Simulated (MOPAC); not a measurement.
# C2BrF2I (SMILES F/C(Br)=C(\F)I) at PM6-ORG

Aim: the vertical ionisation energy of C2BrF2I at PM6-ORG, from 2 runs. 

The results are computed with MOPAC 23.2.5.

12 further runs of the same task are left out: 12 set aside as unsound or not needed.

**1. The structure to begin with**

C2BrF2I: 6 atoms, total charge 0, spin state singlet. SMILES: `F/C(Br)=C(\F)I`. Geometry: optimised at PM6-ORG.

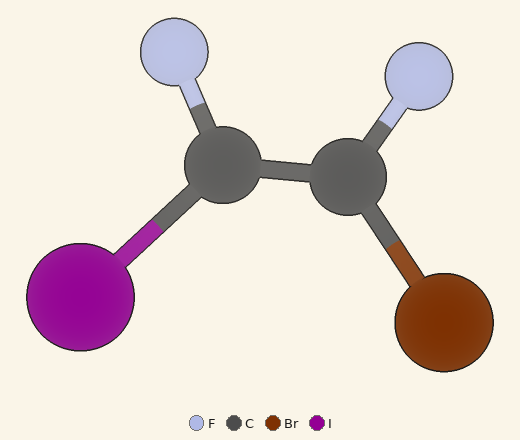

Viewed from a chosen angle; fluorine light blue, carbon dark grey, bromine brown, iodine purple.

**2. Vibrational wavenumbers at PM6-ORG**

Input file input.mop:

```
force thermo(298,398,100) pm6-org aux(precision=6) threads=1
PM6-ORG frequencies

F 0.221062 1 -1.778974 1 -0.464499 1
C 0.238352 1 -0.646662 1 0.222388 1
Br 0.960339 1 -0.876549 1 1.945238 1
C -0.231266 1 0.474578 1 -0.346878 1
F -0.700878 1 0.409153 1 -1.589816 1
I -0.381586 1 2.424919 1 0.374694 1
```

Started as:

```
$ mopac input.mop
```

input.out:

```text
MOPAC v23.2.5
PM6-ORG CALCULATION RESULTS
[...]
           Empirical Formula: C2 F2 Br I  =     6 atoms
      MOLECULAR POINT GROUP   :   Cs
[...]
 DIPOLE           X         Y         Z       TOTAL
 POINT-CHG.     1.714     1.175    -0.000     2.078
 HYBRID        -0.420    -0.374     0.000     0.562
 SUM            1.295     0.801    -0.000     1.522
          GRADIENT NORM =   0.01592
[...]
          ZERO POINT ENERGY      10.537 KCAL/MOL
[...]
 FREQUENCY            91.43         C 2 -- C 4         +23.3% (250.6%)      0.0%
[...]
 FREQUENCY           107.19         C 2 -- C 4         +24.2% ( 98.1%)      0.0%
[...]
 FREQUENCY           763.13         C 2 -- Br3         +17.8% ( 99.9%)     99.3%
[...]
 FREQUENCY          1251.05         C 4 -- F 5         +22.5% ( 68.8%)     86.4%
[...]
 FREQUENCY          1338.64         F 1 -- C 2         +23.8% ( 76.7%)    100.0%
[...]
 FREQUENCY          1836.85         C 2 -- C 4         +38.8% ( 97.7%)    100.0%
[...]
   TEMP. (K)   PARTITION FUNCTION   H.O.F.    ENTHALPY  HEAT CAPACITY ENTROPY
                                   KCAL/MOL   CAL/MOLE    CAL/K/MOL  CAL/K/MOL
 298.00  VIB.     0.3183D+02                  2470.4410    14.5704    15.1666
         ROT.     0.1159D+07                   888.2803     2.9808    30.7286
         INT.     0.3690D+08                  3358.7213    17.5512    45.8952
         TRA.     0.4261D+28                  1480.4672     4.9680    42.6635
         TOT.                      -46.360    4839.1884    22.5192    88.5587
 298.00  VIB.     0.3183D+02                  2470.4410    14.5704    15.1666
         ROT.     0.1159D+07                   888.2803     2.9808    30.7286
[...]
           FORCE CONSTANT IN CARTESIAN COORDINATES (Millidynes/A)
    ATOM   CHEMICAL       X               Y               Z
   NUMBER   SYMBOL  FORCE CONSTANT  FORCE CONSTANT  FORCE CONSTANT
      1       F        8.520776        0.768329        0.226728
      2       C       10.525691       11.149150        1.079308
      3      Br        0.815945        3.115648        0.108365
      4       C        6.846172       13.504088        0.973009
      5       F        2.721613        6.359835        0.220304
      6       I        1.895584        0.390616        0.081200
[...]
 * JOB ENDED NORMALLY *
[...]
```

It took 0.32 s on 1 thread of Arm Neoverse N1, shared host.

**3. The doublet cation: the energy at PM6-ORG**

Input file run.mop:

```
pm6-org 1scf disp doublet uhf charge=1 threads=1 aux(precision=6)
C2BrF2I

F      0.221062 1    -1.778974 1    -0.464499 1
C      0.238352 1    -0.646662 1     0.222388 1
Br     0.960339 1    -0.876549 1     1.945238 1
C     -0.231266 1     0.474578 1    -0.346878 1
F     -0.700878 1     0.409153 1    -1.589816 1
I     -0.381586 1     2.424919 1     0.374694 1
```

Started as:

```
$ mopac run.mop
```

run.out:

```text
MOPAC v23.2.5
PM6-ORG CALCULATION RESULTS
[...]
           Empirical Formula: C2 F2 Br I  =     6 atoms
      MOLECULAR POINT GROUP   :   Cs
[...]
     SCF FIELD WAS ACHIEVED
[...]
                              SUM =        169.45257 KCAL/MOL = FINAL HEAT OF FORMATION
          TOTAL ENERGY            =      -1648.52475 EV
          ELECTRONIC ENERGY       =      -4286.42435 EV
          CORE-CORE REPULSION     =       2637.89960 EV
          COSMO AREA              =        143.25 SQUARE ANGSTROMS
          COSMO VOLUME            =        136.75 CUBIC ANGSTROMS
          IONIZATION POTENTIAL    =         14.931382 EV
          ALPHA SOMO LUMO (EV)    =        -14.931 -6.837
          BETA  SOMO LUMO (EV)    =        -14.949 -9.033
          NO. OF ALPHA ELECTRONS  =         18
          NO. OF BETA  ELECTRONS  =         17
          MOLECULAR WEIGHT        =        268.8273         POINT GROUP:  Cs
[...]
                             CARTESIAN COORDINATES
   1    F        0.221062000    -1.778974000    -0.464499000
   2    C        0.238352000    -0.646662000     0.222388000
   3   Br        0.960339000    -0.876549000     1.945238000
   4    C       -0.231266000     0.474578000    -0.346878000
   5    F       -0.700878000     0.409153000    -1.589816000
   6    I       -0.381586000     2.424919000     0.374694000
           Empirical Formula: C2 F2 Br I  =     6 atoms
      MOLECULAR POINT GROUP   :   Cs
[...]
              NET ATOMIC CHARGES AND DIPOLE CONTRIBUTIONS
  ATOM NO.   TYPE          CHARGE      No. of ELECS.   s-Pop       p-Pop       d-Pop
    1          F          -0.078095        7.0781     1.97899     5.09911
    2          C           0.254445        3.7456     1.09557     2.64998
    3         Br           0.193529        6.8065     1.98695     4.81388     0.00565
    4          C           0.075124        3.9249     1.04543     2.87945
    5          F          -0.084530        7.0845     1.97749     5.10704
    6          I           0.639527        6.3605     1.88339     4.42193     0.05515
 DIPOLE           X         Y         Z       TOTAL
 POINT-CHG.    -0.214     2.771     1.023     2.962
 HYBRID        -0.235     0.341    -0.409     0.582
 SUM           -0.449     3.112     0.613     3.204
[...]
                    (S**2)  =    0.812810
[...]
 * JOB ENDED NORMALLY *
[...]
```

Run time: 0.06 s. Hardware: 1 thread of Arm Neoverse N1, shared host.

**4. Summary of results**

Level: PM6-ORG.

| quantity | value |
| --- | --- |
| run 2, PM6-ORG: heat of formation | -46.4 kcal/mol |
| run 2, PM6-ORG: lowest harmonic wavenumber | 91 cm⁻¹ |
| run 2, PM6-ORG: highest harmonic wavenumber | 1837 cm⁻¹ |
| run 2, PM6-ORG: zero-point energy | 44.1 kJ/mol |
| doublet cation: total energy | -60.58217 Eh |
| doublet cation: HOMO energy (over α and β) | -14.93 eV |
| doublet cation: LUMO energy (over α and β) | -9.03 eV |
| doublet cation: dispersion energy | -45.70 kJ/mol |
| doublet cation: heat of formation | 169.5 kcal/mol |
| doublet cation: ⟨S²⟩ | 0.813 |
| vertical ionisation energy (to the doublet cation) | 9.359 eV |

Removing an electron at fixed nuclei costs 9.36 eV (216 kcal/mol). All 12 modes (run 2, PM6-ORG) are real, so the shape is a minimum at this level.
